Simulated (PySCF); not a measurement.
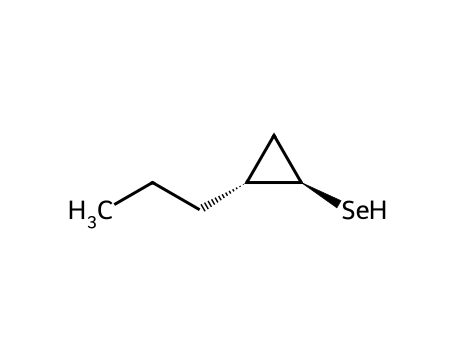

Structural formula above. The geometry was computed by an optimisation with PBE0-D3(BJ)/def2-SVP. No frequency run is at hand to confirm it as a minimum.

What does the molecule look like in three dimensions?

The molecule is C6H12Se. As SMILES it reads `CCC[C@@H]1C[C@H]1[SeH]`. Independent rings (smallest set): 1 of 3 members. This geometry has C1 symmetry. Coordination, clear cases only: 3 C tetrahedral; 1 Se bent.

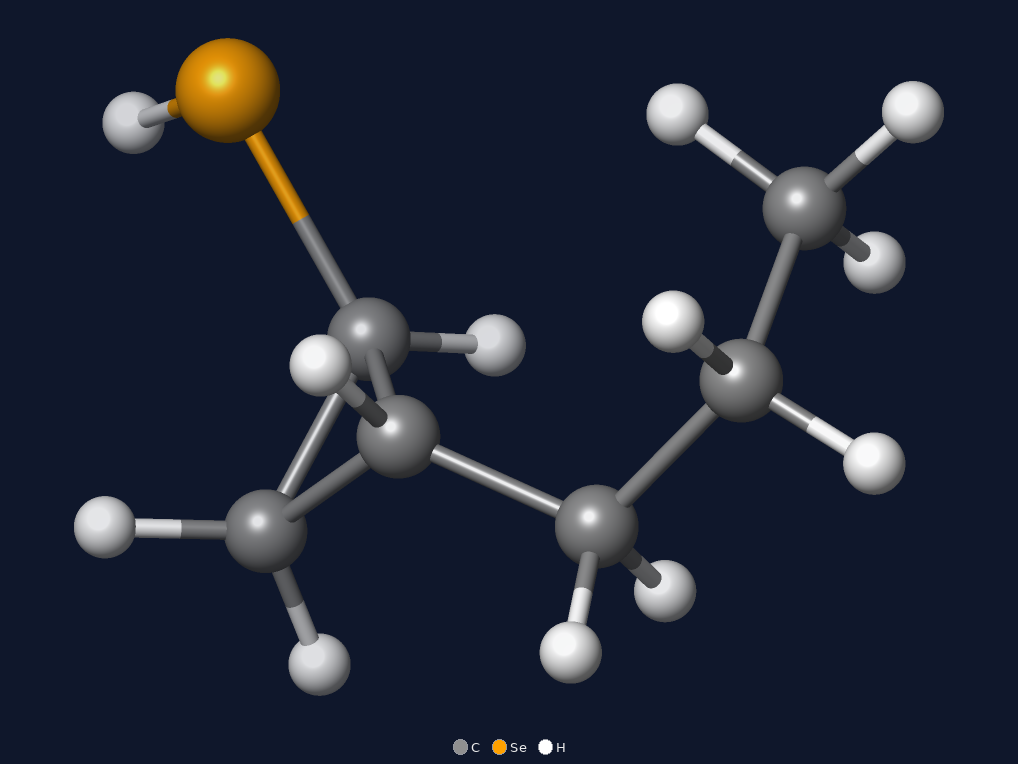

Timing: the PBE0-D3(BJ)/def2-SVP geometry optimisation behind this (19 atoms in its input) needed 1.9 min of wall time on one thread (processor not recorded).
